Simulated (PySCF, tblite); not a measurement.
# C₆H₃O₄−: metal-cation adducts

What do calculations give for the metal-cation adducts of C₆H₃O₄− (`O=C([O-])c1cccc(=O)o1`)?

Programs: tblite 0.8.0 and PySCF 2.14.0, with routines of our own; each step states its level. All values are computed. Atoms count from 0.

## (1) The starting structure

13 atoms, charge -1, multiplicity 1; geometry from: start built from the parent or by distance geometry.

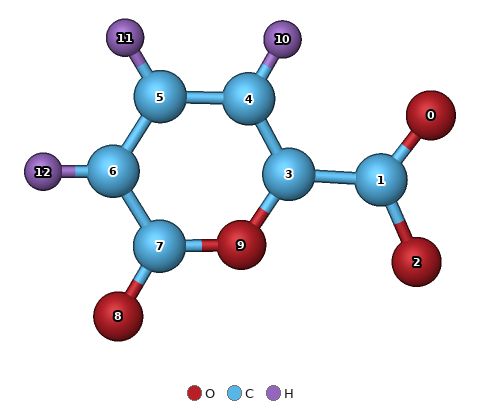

The starting geometry (oxygen red, carbon blue, hydrogen purple).

## (2) Relaxing the molecule with GFN2-xTB

Job settings and geometry (Å):

```
{"job": {"kind": "relax", "xc": "GFN2-xTB", "basis": "xTB"}, "charge": -1, "multiplicity": 1}
O      3.086300     0.900900     0.155600
C      2.358200    -0.138900     0.028600
O      2.981100    -1.401500    -0.085600
C      0.908200    -0.102300     0.045800
C      0.211600     1.058000     0.211500
C     -1.172900     1.042400     0.200300
C     -1.852600    -0.152600     0.072600
C     -1.064300    -1.299700    -0.042700
O     -1.653700    -2.423600    -0.165000
O      0.216800    -1.233400    -0.044200
H      0.697300     2.005500     0.292600
H     -1.774600     1.944700     0.312500
H     -2.950200    -0.198500     0.104100
```

On the command line:

```bash
OMP_NUM_THREADS=1 python redox_run.py task.json out
```

The driver reads the jobs from task.json and runs them one after another.

Log:

```text
step      E/eV     max force
  0    -838.91086    7.327
  1    -840.00211    4.586
  2    -840.06850    3.114
  3    -840.15676    1.699
  4    -840.18354    0.939
  5    -840.19879    0.364
  6    -840.20561    0.195
  7    -840.20947    0.180
  8    -840.21102    0.136
  9    -840.21232    0.099
 10    -840.21343    0.114
 11    -840.21442    0.138
 12    -840.21573    0.150
 13    -840.21703    0.124
 14    -840.21802    0.093
 15    -840.21881    0.098
 16    -840.21971    0.133
 17    -840.22075    0.136
 18    -840.22157    0.093
 19    -840.22198    0.046
 20    -840.22217    0.042
 21    -840.22235    0.039
 22    -840.22254    0.034
 23    -840.22268    0.030
 24    -840.22275    0.025
 25    -840.22278    0.017
 26    -840.22280    0.011
 27    -840.22281    0.007
```

Along the way:

```csv
step,energy from step 0 (eV),largest force (eV/Å)
0,0.0000,7.3275
1,-1.0913,4.5857
2,-1.1576,3.1139
3,-1.2459,1.6987
4,-1.2727,0.9388
5,-1.2879,0.3636
6,-1.2948,0.1951
7,-1.2986,0.1799
8,-1.3002,0.1360
9,-1.3015,0.0993
10,-1.3026,0.1137
11,-1.3036,0.1378
12,-1.3049,0.1501
13,-1.3062,0.1237
14,-1.3072,0.0926
15,-1.3080,0.0976
16,-1.3089,0.1334
17,-1.3099,0.1365
18,-1.3107,0.0934
19,-1.3111,0.0456
20,-1.3113,0.0422
21,-1.3115,0.0391
22,-1.3117,0.0345
23,-1.3118,0.0295
24,-1.3119,0.0251
25,-1.3119,0.0166
26,-1.3119,0.0106
27,-1.3120,0.0073
```

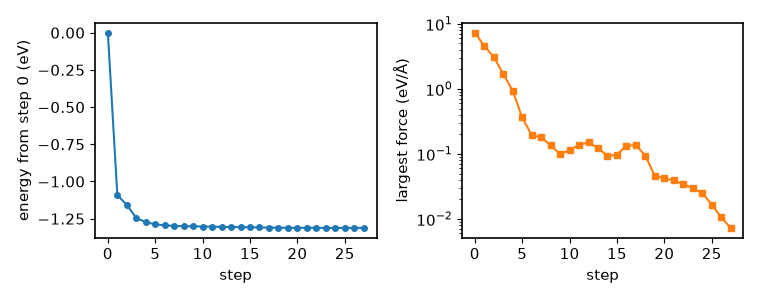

Energy and force, step by step.

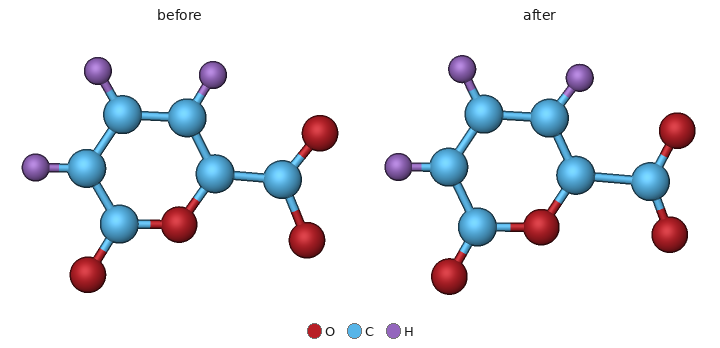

The geometry before (left) and after (right).

Close pairs (by a distance rule), those that changed most:

```csv
bond,before (Å),after (Å),change (Å)
C1–O2,1.413,1.223,-0.190
C1–C3,1.451,1.609,+0.159
C7–O9,1.283,1.371,+0.089
C7–O8,1.275,1.218,-0.057
O0–C1,1.276,1.231,-0.044
C6–C7,1.397,1.440,+0.043
C4–C5,1.385,1.408,+0.023
C5–C6,1.381,1.359,-0.022
```

The final coordinates are the input of the step that follows.

## (3) Infrared spectrum with GFN2-xTB

Job settings and geometry (Å):

```
{"job": {"kind": "ir", "xc": "GFN2-xTB", "basis": "xTB"}, "charge": -1, "multiplicity": 1}
O      2.973801     0.950554     0.154105
C      2.481307    -0.172252     0.040453
O      2.982768    -1.280880    -0.080651
C      0.872632    -0.132474     0.059414
C      0.213522     1.054824     0.194182
C     -1.193919     1.055113     0.209814
C     -1.862415    -0.122081     0.089598
C     -1.149042    -1.364325    -0.053106
O     -1.669697    -2.459776    -0.166569
O      0.220026    -1.285647    -0.058923
H      0.797559     1.954574     0.285695
H     -1.735254     1.987999     0.317131
H     -2.940064    -0.184657     0.094807
```

Log:

```text
mode    cm-1     km/mol
  1     -16.4      1.69
  2     100.1      7.14
  3     142.1      5.15
  4     158.7      3.01
  5     307.5      1.45
  6     352.3      4.92
  7     417.7      3.20
  8     474.1      5.50
  9     490.1      1.59
 10     552.5      5.34
 11     632.8      5.22
 12     698.5     34.52
 13     707.2    287.25
 14     741.2     47.52
 15     791.7     29.08
 16     862.6      0.01
 17     863.9     81.98
 18     927.4      0.13
 19     948.5      1.06
 20    1034.7     22.89
 21    1088.9     17.43
 22    1128.9    114.89
 23    1164.2      2.52
 24    1268.1    349.92
 25    1309.1     46.39
 26    1381.5      6.63
 27    1500.4    225.95
 28    1600.9      6.86
 29    1710.2    721.74
 30    1839.1    586.52
 31    3023.7     80.44
 32    3090.2     46.67
 33    3127.8      3.97
ZPE 206.074  H(298)-E 230.581  G(298)-E 117.090 kJ/mol  S 380.65 J/(mol K)
```

Hardware: 1 thread of Intel Xeon at 2.70GHz, shared host.

The strongest bands and the atoms that carry them (share of the mass-weighted mode):

```csv
cm⁻¹,km/mol,atoms
707,287.2,"C1 45 %, O0 23 %, O2 23 %"
864,82.0,"O9 38 %, C6 15 %, O8 12 %, C3 12 %"
1129,114.9,"H11 33 %, C3 21 %, C7 20 %"
1268,349.9,"O0 31 %, O2 29 %, C1 20 %"
1500,225.9,"C4 39 %, C5 24 %, C3 21 %"
1710,721.7,"C7 61 %, O8 31 %"
1839,586.5,"C1 70 %, O2 17 %, O0 14 %"
3024,80.4,H11 91 %
```

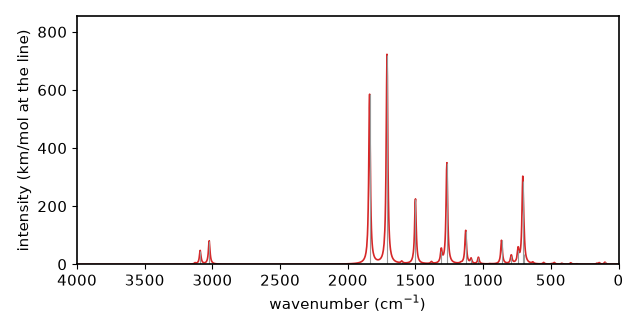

The infrared spectrum from these modes, unscaled. Lines are broadened to a width of 14 cm⁻¹ (Lorentzian).

## (4) Single point (C₆H₃O₄−): wB97X-D3(BJ)/ma-def2-SVP

Geometry: GFN2-xTB.

Settings changed since step 3:

```diff
@@ -1,2 +1,2 @@
-{"job": {"kind": "ir", "xc": "GFN2-xTB", "basis": "xTB"}, "charge": -1, "multiplicity": 1}
+{"job": {"kind": "sp", "xc": "wB97X", "basis": "ma-def2-SVP", "d3": "d3bj", "grid": 2}, "charge": -1, "multiplicity": 1}
 O      2.973801     0.950554     0.154105
```

Log:

```text
coarse grid: 12720 points
cycle   1  E = -530.6827468191  dE =  2.461e+00  |g| = 1.376e+00  |ddm| = 6.724e+00
cycle   2  E = -530.4796169807  dE =  2.031e-01  |g| = 1.815e+00  |ddm| = 1.044e+01
cycle   3  E = -531.0704784376  dE = -5.909e-01  |g| = 1.622e-01  |ddm| = 6.764e+00
cycle   4  E = -531.0743851423  dE = -3.907e-03  |g| = 9.584e-02  |ddm| = 4.509e-01
cycle   5  E = -531.0761592125  dE = -1.774e-03  |g| = 1.538e-02  |ddm| = 3.148e-01
cycle   6  E = -531.0762302943  dE = -7.108e-05  |g| = 5.957e-03  |ddm| = 6.092e-02
cycle   7  E = -531.0762438445  dE = -1.355e-05  |g| = 1.851e-03  |ddm| = 4.233e-02
cycle   8  E = -531.0762458700  dE = -2.025e-06  |g| = 9.890e-04  |ddm| = 1.774e-02
final grid: 128200 points
cycle   9  E = -531.1807313647  dE = -2.823e-05  |g| = 8.876e-03  |ddm| = 1.255e-01
cycle  10  E = -531.1807269176  dE =  4.447e-06  |g| = 1.043e-02  |ddm| = 3.493e-02
cycle  11  E = -531.1807459989  dE = -1.908e-05  |g| = 4.960e-04  |ddm| = 2.581e-02
cycle  12  E = -531.1807460421  dE = -4.319e-08  |g| = 3.645e-04  |ddm| = 1.825e-03
cycle  13  E = -531.1807460717  dE = -2.962e-08  |g| = 8.075e-05  |ddm| = 2.044e-03
cycle  14  E = -531.1807460741  dE = -2.371e-09  |g| = 2.723e-05  |ddm| = 4.177e-04
converged SCF energy = -531.1807460741
```

It took 24 s on 1 thread of Intel Xeon at 2.70GHz, shared host; peak memory 0.7 GiB.

## (5) Relaxing the molecule with GFN2-xTB

This step treats C₆H₃GaO₄, `O=C([O-])c1cccc(=O)o1.[Ga+]`.

Job settings and geometry (Å):

```
{"job": {"kind": "relax", "xc": "GFN2-xTB", "basis": "xTB"}, "charge": 0, "multiplicity": 1}
O      2.990000     0.944400     0.148800
C      2.470600    -0.163600     0.017400
O      3.000200    -1.288500    -0.077500
C      0.870100    -0.117900     0.038800
C      0.210300     1.051000     0.205500
C     -1.204900     1.053400     0.201000
C     -1.862000    -0.116300     0.078600
C     -1.137600    -1.355300    -0.048100
O     -1.660700    -2.466600    -0.167800
O      0.210700    -1.288300    -0.053600
H      0.790600     1.950600     0.278800
H     -1.743700     1.981300     0.317000
H     -2.951200    -0.182300     0.111400
Ga     2.691400    -0.068600    -2.003100
```

Log:

```text
step      E/eV     max force
  0    -867.25191    3.669
  1    -867.47804    2.755
  2    -867.66253    1.039
  3    -867.72965    1.013
  4    -867.79462    0.799
  5    -867.87212    1.120
  6    -867.93449    0.820
  7    -868.00052    0.845
  8    -868.06190    0.901
  9    -868.12960    0.781
 10    -868.20788    0.731
 11    -868.27453    0.655
 12    -868.32687    0.713
 13    -868.37618    0.540
 14    -868.41924    0.497
 15    -868.44708    0.369
 16    -868.46490    0.304
 17    -868.47702    0.289
 18    -868.48897    0.333
 19    -868.50114    0.302
 20    -868.51372    0.384
 21    -868.52820    0.378
 22    -868.54810    0.431
 23    -868.57362    0.462
 24    -868.59572    0.396
 25    -868.61049    0.340
 26    -868.61971    0.270
 27    -868.62958    0.314
 28    -868.64314    0.291
 29    -868.65490    0.250
 30    -868.66169    0.185
 31    -868.66579    0.181
 32    -868.67115    0.194
 33    -868.67865    0.273
 34    -868.68821    0.244
 35    -868.69712    0.268
 36    -868.70374    0.171
 37    -868.70830    0.193
 38    -868.71253    0.299
 39    -868.71783    0.271
 40    -868.72471    0.197
 41    -868.72789    0.140
 42    -868.73044    0.133
 43    -868.73206    0.116
 44    -868.73445    0.161
 45    -868.73756    0.200
 46    -868.74138    0.179
 47    -868.74460    0.150
 48    -868.74715    0.132
 49    -868.74981    0.136
 50    -868.75290    0.168
 51    -868.75538    0.127
 52    -868.75650    0.062
 53    -868.75693    0.050
 54    -868.75724    0.043
 55    -868.75754    0.048
 56    -868.75780    0.036
 57    -868.75797    0.028
 58    -868.75806    0.027
 59    -868.75817    0.029
 60    -868.75826    0.028
 61    -868.75835    0.026
 62    -868.75843    0.029
 63    -868.75852    0.032
 64    -868.75866    0.037
 65    -868.75883    0.036
 66    -868.75898    0.027
 67    -868.75907    0.021
 68    -868.75913    0.023
 69    -868.75920    0.026
 70    -868.75931    0.027
 71    -868.75943    0.024
 72    -868.75953    0.020
 73    -868.75957    0.014
 74    -868.75959    0.009
```

Along the way: (not every step is listed)

```csv
step,energy from step 0 (eV),largest force (eV/Å)
0,0.0000,3.6690
1,-0.2261,2.7546
2,-0.4106,1.0390
3,-0.4777,1.0127
4,-0.5427,0.7993
5,-0.6202,1.1199
6,-0.6826,0.8203
7,-0.7486,0.8454
8,-0.8100,0.9014
14,-1.1673,0.4968
20,-1.2618,0.3836
26,-1.3678,0.2701
32,-1.4192,0.1943
38,-1.4606,0.2990
44,-1.4825,0.1606
50,-1.5010,0.1685
56,-1.5059,0.0364
62,-1.5065,0.0291
68,-1.5072,0.0234
69,-1.5073,0.0264
70,-1.5074,0.0270
71,-1.5075,0.0243
72,-1.5076,0.0201
73,-1.5077,0.0144
74,-1.5077,0.0090
```

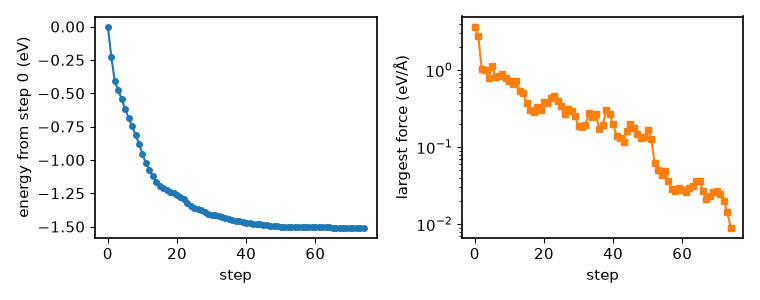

Energy and force, step by step.

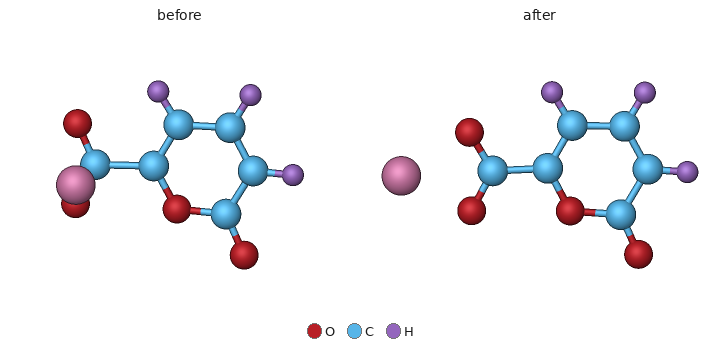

Before and after, at one scale.

Close pairs (by a distance rule), those that changed most:

```csv
bond,before (Å),after (Å),change (Å)
C1–Ga13,2.035,2.493,+0.458
O0–Ga13,2.397,2.205,-0.192
O2–Ga13,2.300,2.166,-0.135
C1–C3,1.601,1.498,-0.104
C7–O8,1.234,1.202,-0.032
C7–O9,1.350,1.382,+0.032
O0–C1,1.231,1.257,+0.026
C6–H12,1.092,1.078,-0.014
```

The final coordinates are the input of the step that follows.

## (6) Infrared spectrum with GFN2-xTB

Job settings and geometry (Å):

```
{"job": {"kind": "ir", "xc": "GFN2-xTB", "basis": "xTB"}, "charge": 0, "multiplicity": 1}
O      2.818525     0.943321    -0.497858
C      2.177276    -0.137219    -0.476277
O      2.720467    -1.243727    -0.688982
C      0.709929    -0.078255    -0.181769
C      0.084066     1.088712     0.118184
C     -1.308760     1.051261     0.393486
C     -1.963545    -0.130235     0.344702
C     -1.275382    -1.367077     0.015805
O     -1.779208    -2.456306    -0.055347
O      0.078784    -1.253752    -0.233066
H      0.649358     2.004137     0.144308
H     -1.826400     1.966541     0.639031
H     -3.019042    -0.219744     0.545157
Ga     4.607822    -0.234305    -1.020006
```

Log:

```text
mode    cm-1     km/mol
  1      22.9      3.22
  2      45.2      4.09
  3      78.7      4.85
  4     126.8      3.15
  5     155.1      1.53
  6     162.6     43.44
  7     225.0     18.65
  8     352.8      8.42
  9     399.5     75.69
 10     422.2      6.28
 11     488.9      2.49
 12     495.6      6.61
 13     558.1      3.79
 14     648.7     61.73
 15     686.6     11.14
 16     738.8     48.43
 17     789.7     48.65
 18     804.9     36.72
 19     877.0      1.28
 20     886.5     99.57
 21     931.7      0.05
 22     973.6      8.16
 23    1040.8      9.48
 24    1087.4     16.47
 25    1150.0     43.52
 26    1165.0      3.20
 27    1299.7     32.12
 28    1368.3     22.34
 29    1372.9    811.26
 30    1520.3     23.89
 31    1579.5    395.74
 32    1625.5     10.55
 33    1760.6    703.89
 34    3085.1     14.65
 35    3117.9      2.84
 36    3134.9      0.26
ZPE 210.416  H(298)-E 239.840  G(298)-E 113.073 kJ/mol  S 425.18 J/(mol K)
```

Hardware: 1 thread of Intel Xeon at 2.70GHz, shared host.

Which atoms move in the most intense modes:

```csv
cm⁻¹,km/mol,atoms
400,75.7,"O0 38 %, O2 17 %, C1 11 %"
649,61.7,"C5 30 %, C6 11 %"
739,48.4,"C1 56 %, C3 25 %"
790,48.6,"O2 23 %, O0 21 %, C1 18 %, C5 13 %"
886,99.6,"O9 46 %, C6 21 %"
1373,811.3,"C1 53 %, O0 20 %, O2 16 %"
1580,395.7,"C1 68 %, O2 17 %, O0 13 %"
1761,703.9,"C7 62 %, O8 35 %"
```

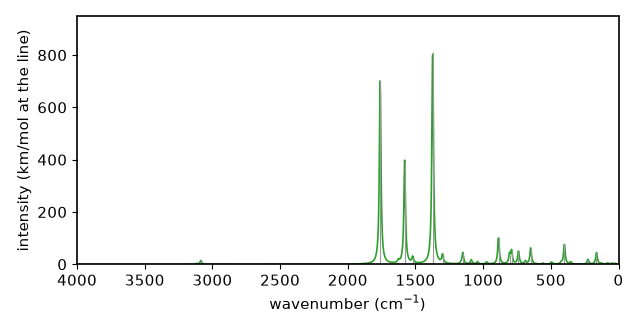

The infrared spectrum from these modes, unscaled. Lines are broadened to a width of 14 cm⁻¹ (Lorentzian).

## (7) Single point (C6H3GaO4): wB97X-D3(BJ)/ma-def2-SVP

Geometry: GFN2-xTB.

Settings changed since step 6:

```diff
@@ -1,2 +1,2 @@
-{"job": {"kind": "ir", "xc": "GFN2-xTB", "basis": "xTB"}, "charge": 0, "multiplicity": 1}
+{"job": {"kind": "sp", "xc": "wB97X", "basis": "ma-def2-SVP", "d3": "d3bj", "grid": 2}, "charge": 0, "multiplicity": 1}
 O      2.818525     0.943321    -0.497858
```

Log:

```text
coarse grid: 66632 points
cycle   1  E = -2455.3325483628  dE =  2.203e+00  |g| = 1.376e+00  |ddm| = 7.956e+00
cycle   2  E = -2455.1358858044  dE =  1.967e-01  |g| = 1.807e+00  |ddm| = 1.698e+01
cycle   3  E = -2455.7134870870  dE = -5.776e-01  |g| = 1.701e-01  |ddm| = 1.122e+01
cycle   4  E = -2455.7176643864  dE = -4.177e-03  |g| = 1.013e-01  |ddm| = 7.505e-01
cycle   5  E = -2455.7196128508  dE = -1.948e-03  |g| = 1.414e-02  |ddm| = 5.222e-01
cycle   6  E = -2455.7196982769  dE = -8.543e-05  |g| = 6.662e-03  |ddm| = 1.101e-01
cycle   7  E = -2455.7197179643  dE = -1.969e-05  |g| = 2.808e-03  |ddm| = 5.865e-02
cycle   8  E = -2455.7197230728  dE = -5.108e-06  |g| = 1.491e-03  |ddm| = 3.988e-02
final grid: 141488 points
cycle   9  E = -2455.7196833827  dE = -5.107e-07  |g| = 1.677e-03  |ddm| = 1.290e-02
cycle  10  E = -2455.7196830506  dE =  3.321e-07  |g| = 2.421e-03  |ddm| = 6.145e-03
cycle  11  E = -2455.7196841307  dE = -1.080e-06  |g| = 2.181e-04  |ddm| = 4.279e-03
cycle  12  E = -2455.7196841679  dE = -3.719e-08  |g| = 1.458e-04  |ddm| = 1.332e-03
cycle  13  E = -2455.7196841918  dE = -2.393e-08  |g| = 4.890e-05  |ddm| = 2.221e-03
cycle  14  E = -2455.7196841925  dE = -6.721e-10  |g| = 6.765e-06  |ddm| = 2.105e-04
converged SCF energy = -2455.7196841925
```

It took 50 s on 1 thread of Intel Xeon at 2.70GHz, shared host; peak memory 0.87 GiB.

## (8) Single point (Ga+): wB97X-D3(BJ)/ma-def2-SVP

Geometry: atom.

Job settings and geometry (Å):

```
{"job": {"kind": "sp", "xc": "wB97X", "basis": "ma-def2-SVP", "d3": "d3bj", "grid": 2}, "charge": 1, "multiplicity": 1}
Ga     0.000000     0.000000     0.000000
```

Log:

```text
coarse grid: 7416 points
cycle   1  E = -1924.2689516895  dE = -3.898e-01  |g| = 3.363e-01  |ddm| = 5.540e-01
cycle   2  E = -1924.2774845314  dE = -8.533e-03  |g| = 3.364e-01  |ddm| = 8.301e-01
cycle   3  E = -1924.2883008607  dE = -1.082e-02  |g| = 1.626e-02  |ddm| = 1.116e-01
cycle   4  E = -1924.2884539842  dE = -1.531e-04  |g| = 2.385e-03  |ddm| = 9.329e-02
cycle   5  E = -1924.2884562961  dE = -2.312e-06  |g| = 9.172e-05  |ddm| = 1.176e-02
final grid: 13296 points
cycle   6  E = -1924.2884450737  dE = -4.213e-10  |g| = 6.951e-05  |ddm| = 6.314e-05
converged SCF energy = -1924.2884450737
```

It took 0.27 s on 1 thread of Intel Xeon at 2.70GHz, shared host.

[end of part 1 of 4]
